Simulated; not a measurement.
**Geometry relaxation, with input and output: Si₂H₃OF₃ (part 2 of 2)**

The same run, continued: Si₂H₃OF₃; RKS PBE0-D4/def2-TZVP.

Geometry of the input (Å):
```
Si -0.7960  0.6512  0.5958
O  0.0863  -0.1088  -0.5985
Si -0.2210  0.0069  -2.2472
F  -1.6938  1.5185  -0.4436
F  -0.1656  1.9084  1.3558
F  -2.0406  -0.1014  1.2674
H  0.0046  1.3858  -2.7301
H  0.7699  -0.9111  -2.8602
H  -1.5935  -0.4578  -2.5428
```

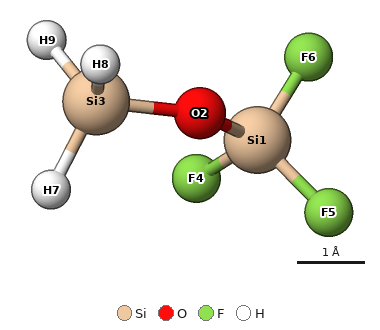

**Figure 1.** The geometry at step 6 of the log (ball-and-stick view, seen at a tilt; atoms are numbered from 1 in the order of the input).

Output, continued:
```
relax step  12: F+E_penalty+E_count = -25998.63128588 eV  Δ(F+E_penalty+E_count) = -1.990e-5 eV  max|allowed force component| = 8.394e-4 eV/Å  Δτ_max = 0.0029 Å  (23 SCF iters, accepted)
1287 factors; their error is unknown
mean field evaluation 96: about -25998.3538 eV, gradient 1.7e-1 eV
mean field -25998.45672875 eV, -955.4256623947 hartree, gradient 1.4e-5 eV, S^2 0.000000; 1 other end points of the search recorded, 0 dependent functions left out
the calculation of the forces begins
reference -25998.45676028 eV, -955.4256635534 hartree; 33, 33 occupied and 183, 183 virtual orbitals, 1287 factors
Total energy: -25998.63131741 eV, -955.4320784096 hartree
Atom 0 at    -1.023748     0.868801     0.518622 Å, force    -0.000072     0.000146    -0.000045 eV/Å
Atom 1 at    -0.335290     0.242434    -0.764792 Å, force    -0.000075     0.000486     0.000759 eV/Å
Atom 2 at    -0.165152    -0.054564    -2.374900 Å, force    -0.000009    -0.000207    -0.000839 eV/Å
Atom 3 at    -2.119287     1.924754     0.125779 Å, force     0.000289    -0.000118     0.000169 eV/Å
Atom 4 at     0.041643     1.586049     1.418880 Å, force    -0.000141    -0.000295    -0.000085 eV/Å
Atom 5 at    -1.714385    -0.245185     1.381097 Å, force     0.000053     0.000050    -0.000434 eV/Å
Atom 6 at     0.181165     1.209719    -3.066307 Å, force    -0.000108    -0.000134    -0.000012 eV/Å
Atom 7 at     0.923310    -1.044861    -2.533223 Å, force     0.000008     0.000136     0.000210 eV/Å
Atom 8 at    -1.437934    -0.595410    -2.908580 Å, force     0.000055    -0.000065     0.000278 eV/Å
Dipole moment:     0.110252    -0.119746    -0.384217 e Å
```

Trajectory as extended XYZ (Å, eV, eV/Å), 12 frames, from step=1 to step=12:
```
9
Properties=species:S:1:pos:R:3:forces:R:3 step=1 energy=-25997.35697
Si   -0.7960    0.6512    0.5958   -1.9989   1.9528  -4.1217
O     0.0863   -0.1088   -0.5985   -0.3739   0.2080   2.5568
Si   -0.2210    0.0069   -2.2472    0.1985  -0.1831   0.2173
F    -1.6938    1.5185   -0.4436   -0.0722   0.0888   0.3003
F    -0.1656    1.9084    1.3558    0.2626  -1.9914   0.4708
F    -2.0406   -0.1014    1.2674    2.0425  -0.1339   0.5600
H     0.0046    1.3858   -2.7301   -0.0101   0.0217   0.0262
H     0.7699   -0.9111   -2.8602   -0.0280   0.0203  -0.0070
H    -1.5935   -0.4578   -2.5428   -0.0205   0.0168  -0.0029
9
Properties=species:S:1:pos:R:3:forces:R:3 step=2 energy=-25998.22338
Si   -0.8770    0.7308    0.4893   -1.1649   1.0984  -1.0065
O     0.0503   -0.0837   -0.5883   -0.7675   0.6124   1.2471
Si   -0.1951   -0.0189   -2.2484    0.1981  -0.1765   0.0254
F    -1.8353    1.6537   -0.4376    0.6322  -0.5982   0.7328
F    -0.1042    1.8076    1.3984   -0.4908  -1.5807  -0.5531
F    -1.9381   -0.1522    1.3171    1.6004   0.6336  -0.4698
H     0.0210    1.3619   -2.7335    0.0171   0.0127   0.0045
H     0.8004   -0.9404   -2.8431   -0.0156   0.0111   0.0287
H    -1.5715   -0.4672   -2.5573   -0.0089  -0.0129  -0.0092
9
Properties=species:S:1:pos:R:3:forces:R:3 step=3 energy=-25998.52202
Si   -0.9371    0.7893    0.4378   -0.4703   0.4332   0.6259
O    -0.0190   -0.0253   -0.5884   -0.2678   0.1808  -0.3186
Si   -0.1826   -0.0330   -2.2616    0.1841  -0.1390   0.2136
F    -1.9287    1.7422   -0.3682    0.4056  -0.3824   0.3552
F    -0.0765    1.7044    1.4070   -0.3579  -0.5079  -0.4492
F    -1.8331   -0.1675    1.3335    0.5069   0.4089  -0.4095
H     0.0487    1.3395   -2.7670    0.0029  -0.0054  -0.0293
H     0.8303   -0.9696   -2.7976   -0.0099   0.0116   0.0427
H    -1.5516   -0.4883   -2.5989    0.0063   0.0002  -0.0307
9
Properties=species:S:1:pos:R:3:forces:R:3 step=4 energy=-25998.57589
Si   -0.9598    0.8099    0.4482   -0.2802   0.2707   0.4966
O    -0.0828    0.0303   -0.6303   -0.0401   0.0592   0.2830
Si   -0.1764   -0.0390   -2.2750    0.1099  -0.1217  -0.4273
F    -1.9767    1.7855   -0.2720    0.2072  -0.1929   0.1495
F    -0.0569    1.6730    1.4094   -0.1588  -0.2237  -0.2281
F    -1.8001   -0.1814    1.3408    0.2160   0.1761  -0.2000
H     0.0827    1.3129   -2.8186   -0.0242   0.0270  -0.0624
H     0.8502   -0.9885   -2.7604    0.0028  -0.0056   0.0590
H    -1.5297   -0.5110   -2.6456   -0.0325   0.0108  -0.0703
9
Properties=species:S:1:pos:R:3:forces:R:3 step=5 energy=-25998.60788
Si   -0.9841    0.8336    0.4838    0.1467  -0.1303  -0.1091
O    -0.1438    0.0839   -0.6516   -0.1632   0.1245  -0.1235
Si   -0.1662   -0.0482   -2.3080    0.0027  -0.0161  -0.0089
F    -2.0209    1.8276   -0.1540   -0.0369   0.0372  -0.0045
F    -0.0378    1.6446    1.4305    0.0790   0.0723   0.0322
F    -1.7691   -0.1913    1.3698   -0.0715  -0.0809   0.0339
H     0.0914    1.2794   -2.9194    0.0571  -0.0206   0.0537
H     0.8830   -1.0204   -2.7005   -0.0416   0.0546   0.0718
H    -1.5023   -0.5174   -2.7540    0.0278  -0.0407   0.0543
9
Properties=species:S:1:pos:R:3:forces:R:3 step=6 energy=-25998.62167
Si   -0.9971    0.8451    0.4975    0.0940  -0.0865  -0.0044
O    -0.2017    0.1346   -0.6857   -0.0588   0.0429  -0.1201
Si   -0.1656   -0.0498   -2.3316   -0.0041  -0.0053   0.0097
F    -2.0582    1.8571   -0.0628   -0.0707   0.0699  -0.0338
F    -0.0163    1.6305    1.4329    0.0579   0.0380   0.0103
F    -1.7497   -0.2086    1.3801   -0.0393  -0.0600   0.0166
H     0.1279    1.2541   -2.9723    0.0270   0.0164   0.0354
H     0.8930   -1.0319   -2.6554    0.0045   0.0058   0.0518
H    -1.4820   -0.5395   -2.8061   -0.0105  -0.0213   0.0344
9
Properties=species:S:1:pos:R:3:forces:R:3 step=7 energy=-25998.62953
Si   -1.0108    0.8560    0.5138   -0.0107   0.0242  -0.1381
O    -0.2788    0.1955   -0.7333   -0.0217   0.0101   0.0547
Si   -0.1665   -0.0520   -2.3607   -0.0012   0.0125   0.0480
F    -2.0951    1.8925    0.0388    0.0209  -0.0195   0.0520
F     0.0197    1.6099    1.4247   -0.0168  -0.0292  -0.0044
F    -1.7305   -0.2317    1.3858    0.0273   0.0122  -0.0017
H     0.1627    1.2326   -3.0235   -0.0011  -0.0085  -0.0035
H     0.9109   -1.0415   -2.5847   -0.0021  -0.0001   0.0007
H    -1.4612   -0.5696   -2.8642    0.0053  -0.0017  -0.0077
9
Properties=species:S:1:pos:R:3:forces:R:3 step=8 energy=-25998.63085
Si   -1.0166    0.8617    0.5135   -0.0124   0.0122   0.0080
O    -0.3015    0.2136   -0.7455    0.0055  -0.0074  -0.0088
Si   -0.1658   -0.0529   -2.3658    0.0036  -0.0028   0.0008
F    -2.1067    1.9058    0.0753   -0.0045   0.0052   0.0074
F     0.0275    1.5994    1.4216    0.0077   0.0025  -0.0008
F    -1.7215   -0.2362    1.3845   -0.0010  -0.0080  -0.0021
H     0.1710    1.2230   -3.0401    0.0005   0.0010  -0.0027
H     0.9153   -1.0437   -2.5639    0.0018  -0.0014   0.0014
H    -1.4515   -0.5790   -2.8829   -0.0013  -0.0012  -0.0033
9
Properties=species:S:1:pos:R:3:forces:R:3 step=9 energy=-25998.63116
Si   -1.0200    0.8650    0.5158   -0.0017   0.0015  -0.0003
O    -0.3168    0.2253   -0.7538   -0.0015   0.0014   0.0002
Si   -0.1654   -0.0538   -2.3698   -0.0001   0.0000  -0.0004
F    -2.1131    1.9141    0.0981   -0.0004   0.0007   0.0031
F     0.0341    1.5945    1.4194    0.0009  -0.0008  -0.0004
F    -1.7179   -0.2404    1.3834    0.0005  -0.0006  -0.0001
H     0.1761    1.2174   -3.0509    0.0006  -0.0005  -0.0014
H     0.9188   -1.0447   -2.5505    0.0011  -0.0008   0.0005
H    -1.4455   -0.5855   -2.8951    0.0006  -0.0008  -0.0013
9
Properties=species:S:1:pos:R:3:forces:R:3 step=10 energy=-25998.63127
Si   -1.0239    0.8684    0.5188    0.0004   0.0012  -0.0019
O    -0.3357    0.2397   -0.7639   -0.0053   0.0064  -0.0041
Si   -0.1657   -0.0540   -2.3749    0.0095  -0.0112   0.0023
F    -2.1200    1.9236    0.1250    0.0038  -0.0039  -0.0004
F     0.0417    1.5876    1.4174   -0.0011  -0.0016  -0.0015
F    -1.7137   -0.2444    1.3834    0.0006   0.0007  -0.0012
H     0.1832    1.2104   -3.0651   -0.0058   0.0006   0.0037
H     0.9225   -1.0447   -2.5342   -0.0028   0.0022   0.0008
H    -1.4381   -0.5947   -2.9100    0.0007   0.0056   0.0021
9
Properties=species:S:1:pos:R:3:forces:R:3 step=11 energy=-25998.63108 accepted=F
Si   -1.0256    0.8701    0.5187    0.0008   0.0002   0.0020
O    -0.3446    0.2464   -0.7697    0.0038  -0.0041   0.0055
Si   -0.1629   -0.0571   -2.3772   -0.0312   0.0299   0.0120
F    -2.1231    1.9282    0.1363    0.0097  -0.0090  -0.0012
F     0.0455    1.5840    1.4152   -0.0031   0.0003  -0.0033
F    -1.7115   -0.2462    1.3822   -0.0017   0.0018  -0.0019
H     0.1805    1.2085   -3.0679    0.0200  -0.0097  -0.0062
H     0.9272   -1.0478   -2.5252   -0.0082   0.0086  -0.0050
H    -1.4353   -0.5943   -2.9158    0.0098  -0.0180  -0.0020
9
Properties=species:S:1:pos:R:3:forces:R:3 step=12 energy=-25998.63129
Si   -1.0237    0.8688    0.5186   -0.0001   0.0001   0.0000
O    -0.3353    0.2424   -0.7648   -0.0001   0.0005   0.0008
Si   -0.1652   -0.0546   -2.3749    0.0000  -0.0002  -0.0008
F    -2.1193    1.9248    0.1258    0.0003  -0.0001   0.0002
F     0.0416    1.5860    1.4189   -0.0001  -0.0003  -0.0001
F    -1.7144   -0.2452    1.3811    0.0001   0.0001  -0.0004
H     0.1812    1.2097   -3.0663   -0.0001  -0.0001   0.0000
H     0.9233   -1.0449   -2.5332    0.0000   0.0001   0.0002
H    -1.4379   -0.5954   -2.9086    0.0001  -0.0001   0.0003
```

Results in brief:

```json
{"quantity": "outcome", "value": "converged"}
{"quantity": "total energy", "value": "−25998.6313 eV"}
{"quantity": "mean-field energy", "value": "−25998.4568 eV"}
{"quantity": "dispersion energy", "value": "−0.1746 eV"}
{"quantity": "SCF solution under orbital rotations", "value": "stable"}
{"quantity": "largest force (length of the vector) at the end", "value": "0.001 eV/Å"}
{"quantity": "dipole moment", "value": "2.00 D"}
{"quantity": "hardware", "value": "4 CPU threads and a GPU, shared host"}
{"quantity": "wall time", "value": "18 s (CPU time 26 s)"}
{"quantity": "peak memory", "value": "0.91 GiB"}
```

Hardware used: one NVIDIA H100 GPU, with 4 threads of AMD EPYC 7R13. The machine and GPU were shared with other jobs. The program was a development build.
